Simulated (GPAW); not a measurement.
# Geometry or basis: what sets the conductance of CO in line between two Li chains, part 2 of 3

Aim: the conductance of CO in line between two Li chains after relaxation, and whether geometry, basis or functional moves it most.

GPAW 26.7.0; GPAW LCAO, PAW setups; relaxation of the junction within the symmetry of its start, lead ends held (the session's first sound run).

So far, transmission at the Fermi level (one spin): step 3 (double-zeta polarised basis) 0.00144. Also open channels of the lead at the Fermi level (one spin): step 3 1.

## Step 4: GPAW, szp: basis = "szp(dzp)"

Level of this step: GPAW LCAO, PAW setups; Landauer transmission from Green's functions with principal layers (ASE), zero bias (GPAW).

The second zeta is dropped, the polarisation orbitals stay.

run.py

```python
import json
import numpy as np
from ase import Atoms
from ase.transport.calculators import TransportCalculator
from gpaw import GPAW, FermiDirac
from gpaw.lcao.tools import get_lcao_hamiltonian
from scipy.linalg import eigh

# The junction with lead layers at both ends, along the third cell vector
device = Atoms(
    ['Li', 'Li', 'Li', 'Li', 'Li', 'Li', 'C', 'O', 'Li', 'Li', 'Li', 'Li', 'Li', 'Li'],
    positions=[
        [4.50000, 4.50000, 1.47500],
        [4.50000, 4.50000, 4.42500],
        [4.50000, 4.50000, 7.37500],
        [4.50000, 4.50000, 10.32500],
        [4.50000, 4.50000, 13.27500],
        [4.50000, 4.50000, 16.13290],
        [4.50000, 4.50000, 18.19243],
        [4.50000, 4.50000, 19.40065],
        [4.50000, 4.50000, 21.29056],
        [4.50000, 4.50000, 24.17230],
        [4.50000, 4.50000, 27.12230],
        [4.50000, 4.50000, 30.07230],
        [4.50000, 4.50000, 33.02230],
        [4.50000, 4.50000, 35.97230]],
    cell=[[9.0, 0.0, 0.0], [0.0, 9.0, 0.0], [0.0, 0.0, 37.4473]],
    pbc=True)

# One principal layer of the lead: the first 3 atoms of the device
lead = Atoms(
    ['Li', 'Li', 'Li'],
    positions=[
        [4.50000, 4.50000, 1.47500],
        [4.50000, 4.50000, 4.42500],
        [4.50000, 4.50000, 7.37500]],
    cell=[[9.0, 0.0, 0.0], [0.0, 9.0, 0.0], [0.0, 0.0, 8.85]],
    pbc=True)

settings = dict(mode='lcao', basis='szp(dzp)', xc='PBE', h=0.18,
                occupations=FermiDirac(0.1), maxiter=250,
                mixer=dict(beta=0.1, nmaxold=8, weight=100.0),
                convergence=dict(density=0.0001))
energies = np.arange(-2, 2 + 1e-9, 0.025)
eta = 0.0001
n1, n2 = 1, 1
# k and -k transmit alike, so half of the mesh across the current serves
mesh = [(i, j) for i in range(n1) for j in range(n2) if (i, j) <= (-i % n1, -j % n2)]
weights = np.array([1 if (i, j) == (-i % n1, -j % n2) else 2 for i, j in mesh]) / (n1 * n2)


def ground_state(atoms, size, txt):
    atoms.calc = GPAW(kpts={'size': size, 'gamma': True}, symmetry={'tolerance': 1e-3}, txt=txt, **settings)
    atoms.get_potential_energy()
    return atoms.calc.get_fermi_level()


def blocks(atoms, fermi, points, nz, cells):
    """H - E_F S and S between cell 0 and the cells above it, at each point across the current."""
    kz = np.arange(nz) / nz
    calc = atoms.calc.fixed_density(kpts=[(*k, z) for k in points for z in kz], symmetry='off', txt=None)
    H, S = get_lcao_hamiltonian(calc)
    H = (H - fermi * S).reshape(len(H), len(points), nz, *S.shape[1:])
    S = S.reshape(H.shape[1:])
    phases = [np.exp(-2j * np.pi * kz * R) / nz for R in cells]
    return [(np.einsum('skzij,z->ksij', H, p), np.einsum('kzij,z->kij', S, p)) for p in phases]


def pair(a, b):
    return np.block([[a, b], [b.T.conj(), a]])


def count_channels(h, s, cells, nk=240):
    """Half the number of times that the lead's bands cross each energy, unfolded to its shortest repeat."""
    b = len(h) // cells
    bands = []
    for k in (np.arange(nk + 1) + 0.5) / nk:
        hk, sk = h[:b, :b].copy(), s[:b, :b].copy()
        for R in range(1, cells):
            phase, block = np.exp(2j * np.pi * k * R), slice(R * b, (R + 1) * b)
            hk += h[:b, block] * phase + (h[:b, block] * phase).T.conj()
            sk += s[:b, block] * phase + (s[:b, block] * phase).T.conj()
        w, u = eigh(sk)
        x = u[:, w > 1e-5] / w[w > 1e-5]**0.5  # drop near-dependent combinations
        bands.append(np.r_[eigh(x.T.conj() @ hk @ x, eigvals_only=True), [1e9] * (w <= 1e-5).sum()])
    below = np.array(bands)[:, :, None] < energies
    return (below[1:] != below[:-1]).sum((0, 1)) / 2


fermi_lead = ground_state(lead, (1, 1, 13), 'lead.txt')
fermi_device = ground_state(device, (1, 1, 2), 'device.txt')
T, channels, eigen, tail, misfit, shifts = [], [], [], 0.0, 0.0, []
for first in range(0, len(mesh), 566):
    points = [(i / n1, j / n2) for i, j in mesh[first:first + 566]]
    (H0k, S0k), (H1k, S1k), (H2k, _) = blocks(lead, fermi_lead, points, 5, range(3))
    [(Hk, Sk)] = blocks(device, fermi_device, points, 2, [0])
    tail = max(tail, abs(H2k).max())
    for H0, S0, H1, S1, H, S in zip(H0k, S0k, H1k, S1k, Hk, Sk):
        n = len(S0)
        # Shift the lead onto the potential of the device's first layer
        shift = ((H[:, 0, 0] - H0[:, 0, 0]) / S0[0, 0]).real.mean()
        shifts.append(shift)
        misfit = max(misfit, abs(H[:, :n, :n] - H0 - shift * S0).max())
        Tk, Ck, Ek = [], [], []
        for s in range(len(H)):
            t = s % len(H0)  # a lead without moments serves both spins
            h1, s1 = pair(H0[t] + shift * S0, H1[t] + shift * S1), pair(S0, S1)
            leads = dict(h1=h1, s1=s1, energies=energies, eta=eta, eta1=eta, eta2=eta)
            calc = TransportCalculator(h=H[s], s=S, eigenchannels=3, **leads)
            Tk.append(calc.get_transmission())
            Ek.append(np.sort(calc.eigenchannels_ne, axis=0)[::-1])
            Ck.append(count_channels(h1, s1, 6))
        T.append(Tk)
        channels.append(Ck)
        eigen.append(Ek)
T, channels = np.array(T), np.array(channels)
mean, open_channels = np.einsum('kse,k->se', T, weights), np.einsum('kse,k->se', channels, weights)

print(f'basis functions: device {len(S)}, principal layer {n}')
print(f'Fermi level: lead {fermi_lead:.4f} eV, device {fermi_device:.4f} eV; lead shifted by {np.mean(shifts):.4f} eV')
print(f'largest coupling past the next layer {tail:.2e} eV, largest misfit of the first layer {misfit:.3f} eV')
print('  E-E_F (eV)   ' + 'T (one spin)  channels')
for e, t, c in zip(energies, mean.T, open_channels.T):
    print(f'{e:10.3f}  ', *[f'{x:11.4e}' for x in t], *[f'{x:9.4f}' for x in c])

kT = 8.617333e-5 * 300
fine = np.linspace(energies[0], energies[-1], 4001)
both = np.exp(np.interp(fine, energies, np.log(np.maximum(mean.sum(0) * 2 / len(mean), 1e-30))))
fermi = lambda mu: 1 / (1 + np.exp(np.clip((fine - mu) / kT, -200, 200)))
slope = fermi(0) * (1 - fermi(0)) / kT
G = np.trapezoid(both * slope, fine) / 2
seebeck = -np.trapezoid(both * slope * fine, fine) / (2 * G * 300) * 1e6
print(f'conductance at 300 K: {G:.5g} G0 a cell; thermopower {seebeck:.4g} uV/K')
bias = [0.1, 0.2, 0.5, 1.0, 1.5, 2.0]
current = [38.74 * np.trapezoid(both * (fermi(V / 2) - fermi(-V / 2)), fine) for V in bias]
for V, I in zip(bias, current):
    print(f'current from the zero-bias T(E) at {V} V: {I:.5g} uA')
zero = abs(energies).argmin()
json.dump(dict(energies=energies.tolist(), T=mean.tolist(), channels=open_channels.tolist(), G=G, seebeck=seebeck,
               bias=bias, current=current, tail=tail, misfit=misfit, shift=np.mean(shifts), n_device=len(S), n_lead=n,
               fermi=[fermi_lead, fermi_device], energy=device.get_potential_energy(),
               moments=device.get_magnetic_moments().tolist(), mesh=mesh, weights=weights.tolist(),
               T_k=T[:, :, zero].tolist(), eigen=np.array(eigen[0]).tolist()), open('result.json', 'w'))
```

Run with:

```
$ OMP_NUM_THREADS=1 OPENBLAS_NUM_THREADS=1 python run.py
```

Log:

```text
basis functions: device 66, principal layer 12
Fermi level: lead -2.8434 eV, device -2.6515 eV; lead shifted by 0.0009 eV
largest coupling past the next layer 1.26e-08 eV, largest misfit of the first layer 0.034 eV
  E-E_F (eV)   T (one spin)  channels
    -2.000    6.0891e-23    0.0000
    -1.975    5.8074e-23    0.0000
    -1.950    5.5318e-23    0.0000
    -1.925    5.2623e-23    0.0000
    -1.900    4.9989e-23    0.0000
    -1.875    4.7415e-23    0.0000
    -1.850    4.4900e-23    0.0000
    -1.825    4.2443e-23    0.0000
    -1.800    4.0044e-23    0.0000
    -1.775    3.7701e-23    0.0000
    -1.750    3.5413e-23    0.0000
    -1.725    3.3177e-23    0.0000
    -1.700    3.0992e-23    0.0000
    -1.675    2.8856e-23    0.0000
    -1.650    2.6765e-23    0.0000
    -1.625    2.4716e-23    0.0000
[...]
1.825    7.7296e-05    1.0000
     1.850    6.1419e-05    1.0000
     1.875    4.7695e-05    1.0000
     1.900    3.6024e-05    1.0000
     1.925    2.6291e-05    1.0000
     1.950    1.8366e-05    1.0000
     1.975    1.2109e-05    1.0000
     2.000    7.3652e-06    1.0000
conductance at 300 K: 0.003766 G0 a cell; thermopower 0.02851 uV/K
current from the zero-bias T(E) at 0.1 V: 0.029109 uA
current from the zero-bias T(E) at 0.2 V: 0.057807 uA
current from the zero-bias T(E) at 0.5 V: 0.1384 uA
current from the zero-bias T(E) at 1.0 V: 0.2505 uA
current from the zero-bias T(E) at 1.5 V: 0.33569 uA
current from the zero-bias T(E) at 2.0 V: 0.37701 uA
```

Run time: 60 s. Hardware: 1 thread of Arm Neoverse V1, shared host; peak memory 1.6 GiB.

Numbers from this step:

```yaml
conductance: 0.003766 G₀
largest_coupling_past_the_next_principal_layer: 1.26e-8 eV
largest_misfit_of_the_first_principal_layer: 0.03360 eV
shift_that_aligns_the_lead: 9.35e-4 eV
basis_functions_of_the_junction: 66
basis_functions_of_a_principal_layer: 12
transmission_at_the_fermi_level_one_spin: 0.003792
```

One spin. Table of transmission, zone mean by energy, zero at the Fermi level:

```csv
energy (eV),"transmission, zone mean"
-2.000,0
-1.500,0
-1.000,0
-0.500,0.00252
0.000,0.00379
0.500,0.00266
1.000,0.00175
1.500,5.0e-4
2.000,7.4e-6
```

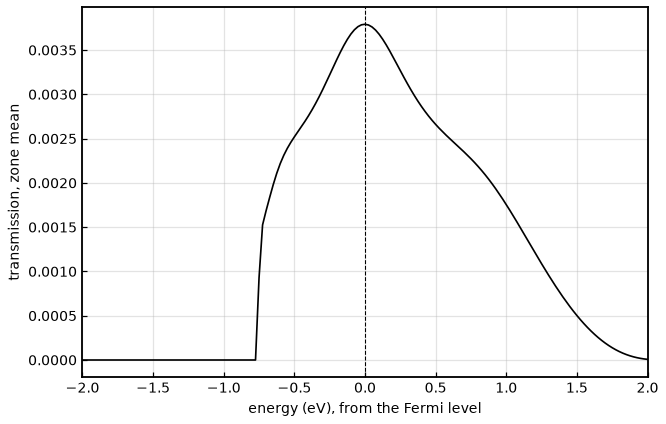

Transmission, zone mean, plotted against energy.

Crossings of the lead's bands, unfolded to its shortest repeat. Table of open channels, zone mean by energy, zero at the Fermi level:

```csv
energy (eV),"open channels, zone mean"
-1.0000,0
-0.7500,1
-0.5000,1
-0.2500,1
0.0000,1
0.2500,1
0.5000,1
0.7500,1
1.0000,1
1.2500,1
1.5000,1
1.7500,1
2.0000,1
```

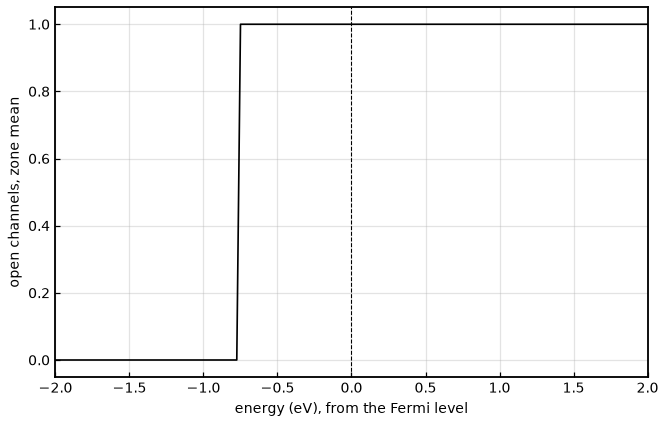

Open channels, zone mean, plotted against energy.

Not self-consistent under bias; the bias window is split evenly. Current through one cell, from the zero-bias transmission against bias:

```csv
bias (V),"current through one cell, from the zero-bias transmission (nA)"
0.100,29.1
0.200,57.8
0.500,138
1.000,251
1.500,336
2.000,377
```

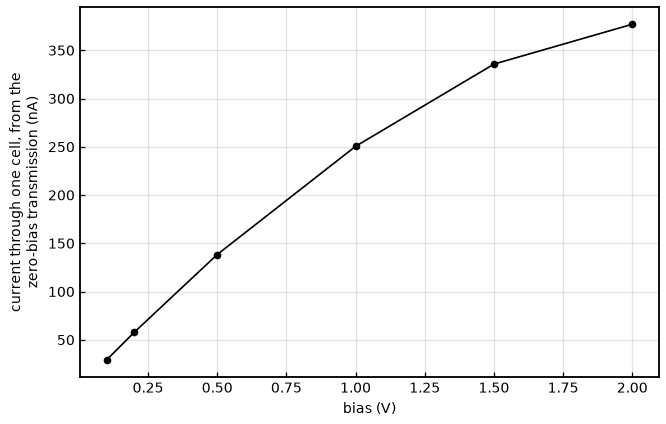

Current through one cell, from the zero-bias transmission, plotted against bias.

Table of transmission of the three most open eigenchannels by energy, zero at the Fermi level:

```csv
energy (eV),channel 1,channel 2 = channel 3
-0.800,0,0
-0.600,0.00222,0
-0.400,0.00276,0
-0.200,0.00339,0
0.000,0.00379,0
0.200,0.00342,0
0.400,0.00286,0
0.600,0.00250,0
0.800,0.00219,0
1.000,0.00175,0
1.200,0.00122,0
1.400,7.1e-4,0
1.600,3.3e-4,0
1.800,9.5e-5,0
2.000,7.4e-6,0
```

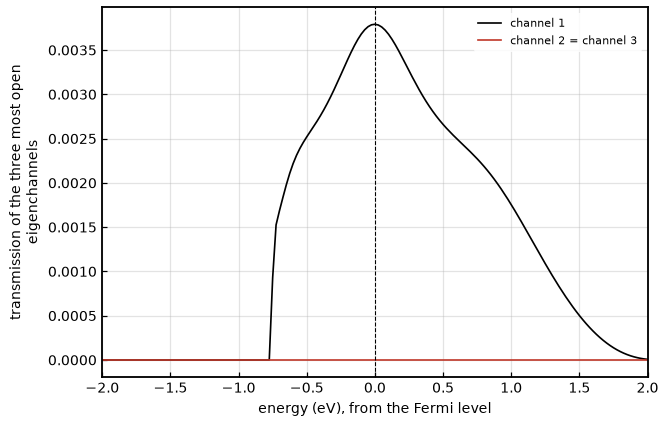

Transmission of the three most open eigenchannels, plotted against energy.

The conductance, 0.00377 G₀, lies 163 % above that of the dzp run.

## Step 5: Minimal basis

One function for each valence shell of the setup, as for a first survey of a large system.

run.py: that of step 4 with these lines changed.

```diff
@@ -39,3 +39,3 @@
 
-settings = dict(mode='lcao', basis='szp(dzp)', xc='PBE', h=0.18,
+settings = dict(mode='lcao', basis='sz(dzp)', xc='PBE', h=0.18,
                 occupations=FermiDirac(0.1), maxiter=250,
```

Log:

```text
basis functions: device 20, principal layer 3
Fermi level: lead -2.6879 eV, device -2.4725 eV; lead shifted by 0.0076 eV
largest coupling past the next layer 1.25e-08 eV, largest misfit of the first layer 0.011 eV
  E-E_F (eV)   T (one spin)  channels
    -2.000    2.4774e-23    0.0000
    -1.975    2.1526e-23    0.0000
    -1.950    1.8436e-23    0.0000
[...]
1.975    2.0312e-02    1.0000
     2.000    2.0012e-02    1.0000
conductance at 300 K: 0.020732 G0 a cell; thermopower 3.561 uV/K
current from the zero-bias T(E) at 0.1 V: 0.1606 uA
current from the zero-bias T(E) at 0.2 V: 0.321 uA
current from the zero-bias T(E) at 0.5 V: 0.79863 uA
current from the zero-bias T(E) at 1.0 V: 1.5695 uA
current from the zero-bias T(E) at 1.5 V: 2.3391 uA
current from the zero-bias T(E) at 2.0 V: 3.0581 uA
```

Run time: 35 s. Hardware: 1 thread; peak memory 1.5 GiB.

This step gave:

```
conductance                                    : 0.02073 G₀
thermopower                                    : 3.561 μV/K
largest coupling past the next principal layer : 1.25e-8 eV
largest misfit of the first principal layer    : 0.01060 eV
shift that aligns the lead                     : 0.007616 eV
basis functions of the junction                : 20
basis functions of a principal layer           : 3
transmission at the Fermi level (one spin)     : 0.02074
```

One spin. The transmission, zone mean by energy, zero at the Fermi level:

```csv
energy (eV),"transmission, zone mean"
-2.000,0
-1.800,0
-1.600,0
-1.400,0
-1.200,0
-1.000,0.00258
-0.800,0.0225
-0.775,0.0227
-0.600,0.0213
-0.400,0.0218
-0.200,0.0223
0.000,0.0207
0.200,0.0188
0.400,0.0178
0.600,0.0179
0.800,0.0190
1.000,0.0205
1.200,0.0219
1.400,0.0229
1.525,0.0231
1.600,0.0230
1.800,0.0220
2.000,0.0200
```

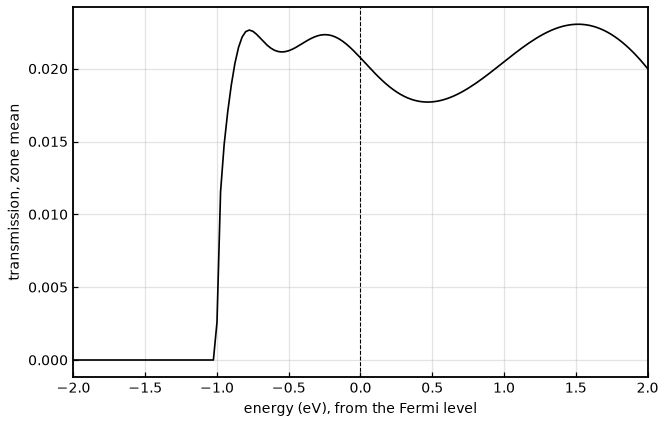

Transmission, zone mean against energy.

The conductance, 0.0207 G₀, lies a factor of 14 above that of the dzp run.

## Step 6: LDA in the dzp basis: xc = "LDA"

Back in the dzp basis, the functional changes from PBE to LDA, to set the spread between functionals beside that between bases.

run.py: that of step 5 with these lines changed.

```diff
@@ -39,3 +39,3 @@
 
-settings = dict(mode='lcao', basis='sz(dzp)', xc='PBE', h=0.18,
+settings = dict(mode='lcao', basis='dzp', xc='LDA', h=0.18,
                 occupations=FermiDirac(0.1), maxiter=250,
```

Log:

```text
basis functions: device 86, principal layer 15
Fermi level: lead -2.7569 eV, device -2.5946 eV; lead shifted by 0.0011 eV
largest coupling past the next layer 5.76e-09 eV, largest misfit of the first layer 0.029 eV
  E-E_F (eV)   T (one spin)  channels
    -2.000    7.9954e-18    0.0000
    -1.975    7.8623e-18    0.0000
    -1.950    7.7289e-18    0.0000
[...]
1.975    9.5876e-04    1.0000
     2.000    9.4488e-04    1.0000
conductance at 300 K: 0.0019697 G0 a cell; thermopower 2.798 uV/K
current from the zero-bias T(E) at 0.1 V: 0.015217 uA
current from the zero-bias T(E) at 0.2 V: 0.030173 uA
current from the zero-bias T(E) at 0.5 V: 0.071576 uA
current from the zero-bias T(E) at 1.0 V: 0.12694 uA
current from the zero-bias T(E) at 1.5 V: 0.16412 uA
current from the zero-bias T(E) at 2.0 V: 0.17352 uA
```

Elapsed: 47 s, on 1 thread; peak memory 1.6 GiB.

This step gave:

```yaml
conductance: 0.001970 G₀
thermopower: 2.798 μV/K
largest_coupling_past_the_next_principal_layer: 5.76e-9 eV
largest_misfit_of_the_first_principal_layer: 0.02878 eV
shift_that_aligns_the_lead: 0.001096 eV
basis_functions_of_the_junction: 86
basis_functions_of_a_principal_layer: 15
transmission_at_the_fermi_level_one_spin: 0.001986
```

The conductance, 0.00197 G₀, lies 37 % above that of the dzp run.

(Part 2 of 3 ends here.)

[Logs are printed without paths, hosts, clocks, repeated set-up lines and the standing remarks that a program may print on its own settings, such as how far it seeks lower states.]

[Hosts, paths, dates, database ids (printed as entryN), source tags and the programs' standing remarks are cut or masked in the printed files.]
